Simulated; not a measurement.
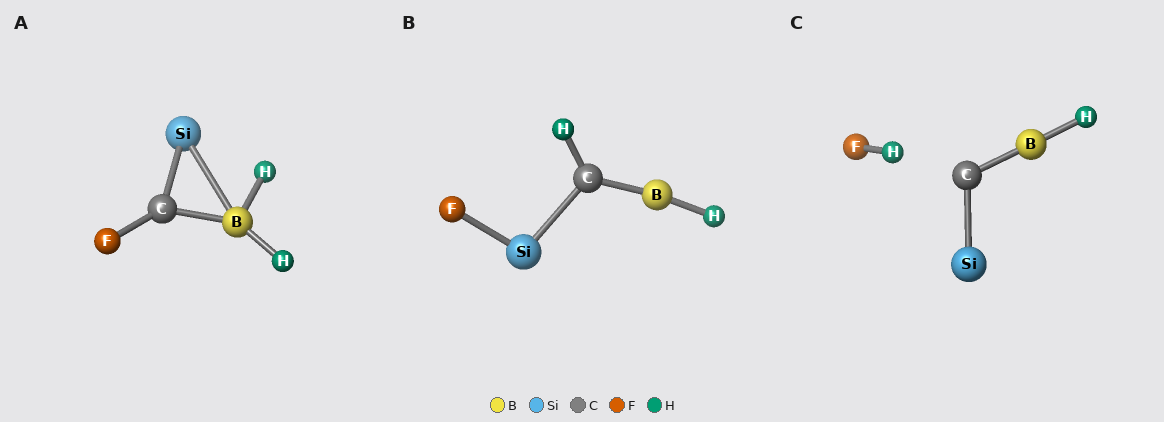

3 stationary structures of one formula. Geometries: PBE0-D4/def2-TZVP. Electronic energies: B3LYP-D4/def2-TZVPP, without zero-point energy. No frequency run is at hand to confirm each as a minimum.

Which is lowest in energy, and by how much?

B is lowest (Cs); A lies 36.1 kcal/mol above it (Cs), C lies 45.6 kcal/mol above it (C1).

Cost: 3 timed runs behind this (B3LYP-D4/def2-TZVPP; inputs of 6 atoms) needed 1.6 to 1.9 s of wall time each, on 2 threads of Arm Neoverse V2. The hosts were shared, so the times are rough. The program was a development build.
